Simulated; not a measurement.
# CsPbBr₃: crystal structure

CsPbBr₃ in the monoclinic space group C2/m, with a = 11.829 Å, b = 11.796 Å, c = 8.434 Å and β = 134.2°. Cell and atoms were relaxed with PBE.

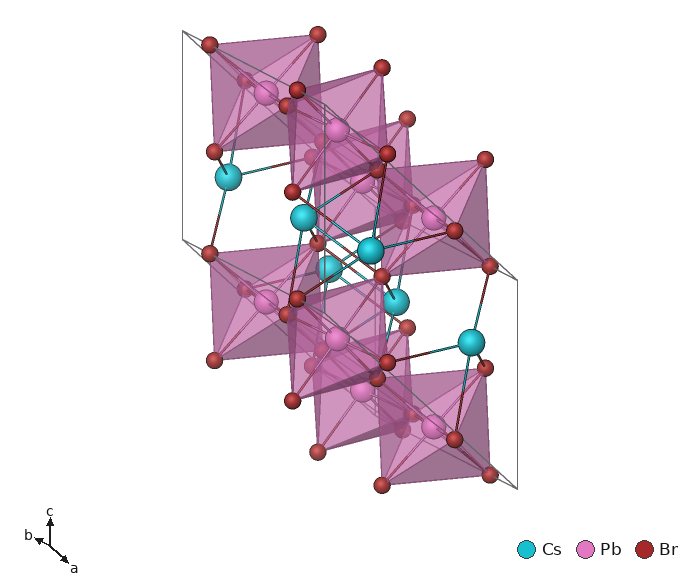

The Pb atoms sit inside the shaded polyhedra. The frame is the conventional cell. Atoms beyond the cell are drawn where they complete the neighbours of those inside.

Each Cs has six Br neighbours, three at 3.70–3.78 Å and three at 3.88–3.89 Å. Each Pb has six Br neighbours, 3.03–3.04 Å away, at the corners of an octahedron. The PbBr₆ octahedra share corners with one another. Each Br is bound to two Cs and two Pb. The bonds link all atoms into one three-dimensional net.

The conventional cell holds 4 formula units in 843.5 Å³, which makes a density of 4.57 g/cm³. This arrangement was built for the calculation; it isn't taken from a measured crystal.

Cost of the run (cell relaxation, PBE, CsPbBr3, 10 atoms, k-mesh 6×6×6, cutoff 420 eV): 33 s of wall time on 8 threads of Arm Neoverse V1, shared host.
